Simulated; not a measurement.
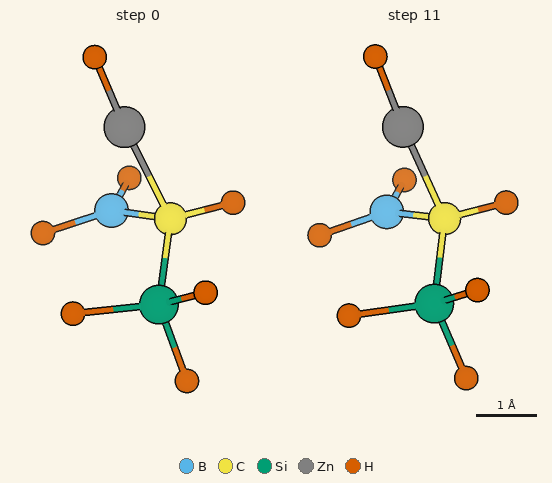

The structure of CH₇BSiZn before (left) and after (right) a relaxation, at one scale.

A ball-and-stick model, seen from a free direction.

The start comes from PBE-D4/def2-SVP.

Level of theory: RKS PBE0-D4/def2-TZVP.

Input file:
```yaml
crystal:
  periodic: [false, false, false]
  atoms:
    - {symbol: B, position_ang: [-0.593331, 1.444006, -0.394238]}
    - {symbol: C, position_ang: [-0.591446, 0.085975, 0.290252]}
    - {symbol: Si, position_ang: [1.019843, -0.543689, 1.048486]}
    - {symbol: Zn, position_ang: [-0.716398, -0.895899, -1.440356]}
    - {symbol: H, position_ang: [0.415426, 1.852759, -0.957256]}
    - {symbol: H, position_ang: [-1.603471, 2.125838, -0.463584]}
    - {symbol: H, position_ang: [-1.500831, -0.189439, 0.866759]}
    - {symbol: H, position_ang: [0.976963, -2.025420, 1.335885]}
    - {symbol: H, position_ang: [1.320440, 0.156077, 2.347770]}
    - {symbol: H, position_ang: [2.161157, -0.299841, 0.095172]}
    - {symbol: H, position_ang: [-0.822753, -1.767366, -2.708191]}
basis:
  gaussian: {orbitals: def2-TZVP}
hamiltonian: {xc: pbe0, dispersion: d4}
relax: {f_tol: 0.005, max_steps: 150}
```

Launched with:
```bash
dft run in.yaml --threads 4 --pin off --events-out ev --progress --plain --max-ram 10444MiB
```

Question: Summarise the run.

Answer: The largest move after the best rigid fit is that of H11, 0.087 Å. Largest moves by element: H 0.087 Å, Zn 0.055 Å, C 0.032 Å, B 0.026 Å, Si 0.025 Å. Among the contacts that change: C2–Si3 1.889 → 1.866 Å, B1–H5 1.225 → 1.204 Å, B1–H6 1.221 → 1.201 Å, Si3–H10 1.507 → 1.489 Å. Bond angles that change, for instance: B1–C2–Zn4 92.8° → 96.1°. Over 11 geometry steps the energy falls by 0.78 kcal/mol. The largest force component goes from 0.45 to 0.0032 eV/Å. Cost: 39 s on 4 threads of Arm Neoverse V2, with other jobs on the host.
